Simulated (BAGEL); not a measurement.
# RI-MP2/6-31G(d) (density fitting with cc-pvqz-jkfit, spherical functions) run of C3H6O (SMILES OC1CC1)

What is the energy change on altering one bond length of C3H6O at RI-MP2/6-31G* (density fitting with cc-pvqz-jkfit, spherical functions)? 

The results are computed with BAGEL 1.2.2.

4 further runs of the same task are left out: 3 that didn't finish, 1 set aside as unsound or not needed. Runs told in other sessions of the task aren't counted.

## (1) Starting point

C3H6O has 10 atoms, charge 0, and is taken as a singlet. SMILES: `OC1CC1`. The shape is that of a PBE0-D4/def2-TZVP optimisation. This is one conformer, not always the lowest.

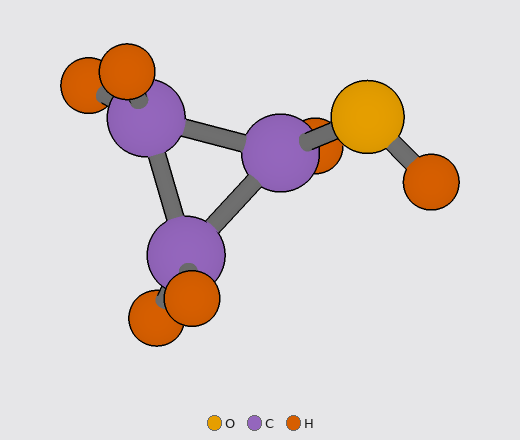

The structure, seen from a chosen angle (oxygen amber, carbon purple, hydrogen orange).

## (2) The energy at RI-MP2/6-31G(d) (density fitting with cc-pvqz-jkfit, spherical functions)

input.json reads:

```json
{ "bagel" : [

{
  "title" : "molecule",
  "basis" : "6-31gs.json",
  "df_basis" : "cc-pvqz-jkfit",
  "angstrom" : true,
  "geometry" : [
    { "atom" : "O", "xyz" : [   -0.629730,    1.024550,   -1.228680 ] },
    { "atom" : "C", "xyz" : [   -0.551460,    0.357980,   -0.008220 ] },
    { "atom" : "C", "xyz" : [    0.184610,   -0.941840,    0.071850 ] },
    { "atom" : "C", "xyz" : [    0.787530,    0.320620,    0.629880 ] },
    { "atom" : "H", "xyz" : [   -1.263000,    0.560590,   -1.782990 ] },
    { "atom" : "H", "xyz" : [   -1.414620,    0.488780,    0.641340 ] },
    { "atom" : "H", "xyz" : [   -0.170770,   -1.699780,    0.759090 ] },
    { "atom" : "H", "xyz" : [    0.608360,   -1.318730,   -0.850920 ] },
    { "atom" : "H", "xyz" : [    0.854450,    0.438620,    1.703810 ] },
    { "atom" : "H", "xyz" : [    1.594630,    0.769200,    0.064850 ] }
  ]
},
{ "title" : "hf" },
{ "title" : "mp2", "ncore" : 4 }

]}
```

The basis set 6-31G* is read from a file made from the Basis Set Exchange's data (not shown).

Run with:

```sh
$ BAGEL_NUM_THREADS=1 BAGEL input.json > input.out
```

The program printed:

```text
* using 1 threads per process

  ===============================================================
  ===============================================================

  *** Geometry ***

  { "atom" : "O", "xyz" : [     -1.190017,      1.936119,     -2.321869 ] },
  { "atom" : "C", "xyz" : [     -1.042108,      0.676484,     -0.015534 ] },
  { "atom" : "C", "xyz" : [      0.348862,     -1.779820,      0.135777 ] },
  { "atom" : "C", "xyz" : [      1.488216,      0.605884,      1.190301 ] },
  { "atom" : "H", "xyz" : [     -2.386724,      1.059362,     -3.369363 ] },
  { "atom" : "H", "xyz" : [     -2.673244,      0.923660,      1.211957 ] },
  { "atom" : "H", "xyz" : [     -0.322709,     -3.212119,      1.434472 ] },
  { "atom" : "H", "xyz" : [      1.149634,     -2.492039,     -1.608006 ] },
  { "atom" : "H", "xyz" : [      1.614676,      0.828872,      3.219734 ] },
  { "atom" : "H", "xyz" : [      3.013414,      1.453577,      0.122549 ] },

  Number of auxiliary basis functions:      730

  Since a DF basis is specified, we compute 2- and 3-index integrals:
    o Being stored without compression. Storage requirement is 0.027 GB

  Number of basis functions:       68
  Number of electrons      :       32

    * METHOD: MOLECULE                             0.58

  *** RHF ***

  === Nuclear Repulsion ===
   124.8954504977

      * DIIS with orbital gradients will be used.

  === RHF iteration (6-31gs.json) ===
      0       -191.74244325          0.02168853           0.08
      1       -191.86833428          0.01054320           0.08
      2       -191.90376765          0.00222870           0.08
      3       -191.90550438          0.00053875           0.08
      4       -191.90559122          0.00008970           0.08
      5       -191.90559586          0.00002018           0.08
      6       -191.90559617          0.00000542           0.08
      7       -191.90559618          0.00000170           0.08
      8       -191.90559618          0.00000039           0.08
      9       -191.90559618          0.00000011           0.08
     10       -191.90559618          0.00000005           0.08
     11       -191.90559618          0.00000002           0.08
     12       -191.90559618          0.00000000           0.08
    * SCF iteration converged.

    * Permanent dipole moment:
           (    0.355132,     0.566497,    -0.107945) a.u.

    * METHOD: HF                                   1.22

  *** RHF ***

  === Nuclear Repulsion ===
   124.8954504977

      * DIIS with orbital gradients will be used.

  === RHF iteration (6-31gs.json) ===
      0       -191.90559618          0.00000000           0.08
    * SCF iteration converged.

    * Permanent dipole moment:
           (    0.355132,     0.566497,    -0.107945) a.u.

  === DF-MP2 calculation ===

    * freezing 4 orbitals
    * 3-index integral transformation done
    * assembly done

      MP2 correlation energy:   -0.5607374857      0.06

      MP2 total energy:       -192.4663336702

    * METHOD: MP2                                  0.24

  ===============================================================
```

Wall time 2.2 s (1 thread of Arm Neoverse V1, shared host); peak memory 0.12 GiB.

## (3) The distorted shape at the same level

job.json reads:

```json
{ "bagel": [

{
  "title": "molecule",
  "basis": "6-31gs.json",
  "df_basis": "cc-pvqz-jkfit",
  "angstrom": true,
  "geometry": [
    { "atom": "O", "xyz": [   -0.500239,    1.004927,   -1.326127 ] },
    { "atom": "C", "xyz": [   -0.421969,    0.338357,   -0.105667 ] },
    { "atom": "C", "xyz": [    0.314101,   -0.961463,   -0.025597 ] },
    { "atom": "C", "xyz": [    0.917021,    0.300997,    0.532433 ] },
    { "atom": "H", "xyz": [   -1.133509,    0.540967,   -1.880437 ] },
    { "atom": "H", "xyz": [   -1.414620,    0.488780,    0.641340 ] },
    { "atom": "H", "xyz": [   -0.041279,   -1.719403,    0.661643 ] },
    { "atom": "H", "xyz": [    0.737851,   -1.338353,   -0.948367 ] },
    { "atom": "H", "xyz": [    0.983941,    0.418997,    1.606363 ] },
    { "atom": "H", "xyz": [    1.724121,    0.749577,   -0.032597 ] }
  ]
},
{
  "title": "hf"
},
{
  "title": "mp2",
  "ncore": 4
}

]}
```

The basis set 6-31G* is read from a file made from the Basis Set Exchange's data (not shown).

Run with:

```sh
$ BAGEL_NUM_THREADS=1 BAGEL job.json > job.out
```

The program printed:

```text
* using 1 threads per process

  ===============================================================
  ===============================================================

  *** Geometry ***

  { "atom" : "O", "xyz" : [     -0.945315,      1.899037,     -2.506017 ] },
  { "atom" : "C", "xyz" : [     -0.797406,      0.639402,     -0.199682 ] },
  { "atom" : "C", "xyz" : [      0.593565,     -1.816902,     -0.048371 ] },
  { "atom" : "C", "xyz" : [      1.732919,      0.568802,      1.006153 ] },
  { "atom" : "H", "xyz" : [     -2.142022,      1.022279,     -3.553511 ] },
  { "atom" : "H", "xyz" : [     -2.673244,      0.923660,      1.211957 ] },
  { "atom" : "H", "xyz" : [     -0.078006,     -3.249201,      1.250324 ] },
  { "atom" : "H", "xyz" : [      1.394336,     -2.529121,     -1.792154 ] },
  { "atom" : "H", "xyz" : [      1.859379,      0.791790,      3.035586 ] },
  { "atom" : "H", "xyz" : [      3.258116,      1.416495,     -0.061599 ] },

  Number of auxiliary basis functions:      730

  Since a DF basis is specified, we compute 2- and 3-index integrals:
    o Being stored without compression. Storage requirement is 0.027 GB

  Number of basis functions:       68
  Number of electrons      :       32

    * METHOD: MOLECULE                             0.57

  *** RHF ***

  === Nuclear Repulsion ===
   124.1947971371

      * DIIS with orbital gradients will be used.

  === RHF iteration (6-31gs.json) ===
      0       -191.72377965          0.02179839           0.08
      1       -191.85123349          0.01078963           0.08
      2       -191.88857003          0.00224725           0.08
      3       -191.89039893          0.00055357           0.08
      4       -191.89049606          0.00010243           0.08
      5       -191.89050272          0.00002510           0.08
      6       -191.89050320          0.00000727           0.08
      7       -191.89050323          0.00000225           0.08
      8       -191.89050323          0.00000046           0.08
      9       -191.89050323          0.00000014           0.08
     10       -191.89050323          0.00000006           0.08
     11       -191.89050323          0.00000002           0.08
     12       -191.89050323          0.00000001           0.08
    * SCF iteration converged.

    * Permanent dipole moment:
           (    0.286254,     0.583192,    -0.066755) a.u.

    * METHOD: HF                                   1.23

  *** RHF ***

  === Nuclear Repulsion ===
   124.1947971371

      * DIIS with orbital gradients will be used.

  === RHF iteration (6-31gs.json) ===
      0       -191.89050323          0.00000000           0.08
    * SCF iteration converged.

    * Permanent dipole moment:
           (    0.286254,     0.583192,    -0.066755) a.u.

  === DF-MP2 calculation ===

    * freezing 4 orbitals
    * 3-index integral transformation done
    * assembly done

      MP2 correlation energy:   -0.5637017721      0.06

      MP2 total energy:       -192.4542050040

    * METHOD: MP2                                  0.24

  ===============================================================
```

It took 2.2 s on 1 thread of Arm Neoverse V1, shared host; peak memory 0.12 GiB.

## (4) What came out

Level: RI-MP2/6-31G* (density fitting with cc-pvqz-jkfit, spherical functions), 4 core orbitals frozen.

| quantity | value |
| --- | --- |
| first shape: total energy | -192.46633 Eh |
| first shape: correlation energy (4 core orbitals frozen) | -560.7 mEh |
| distorted shape: total energy | -192.45421 Eh |
| distorted shape: correlation energy (4 core orbitals frozen) | -563.7 mEh |
| energy change with the C2–H6 bond stretched from 1.088 to 1.251 Å | 0.330 eV |

What this shows: With the C2–H6 bond stretched from 1.088 to 1.251 Å the energy rises by 0.33 eV (31.8 kJ/mol). The first shape isn't relaxed at this level, so the change isn't measured from a minimum.
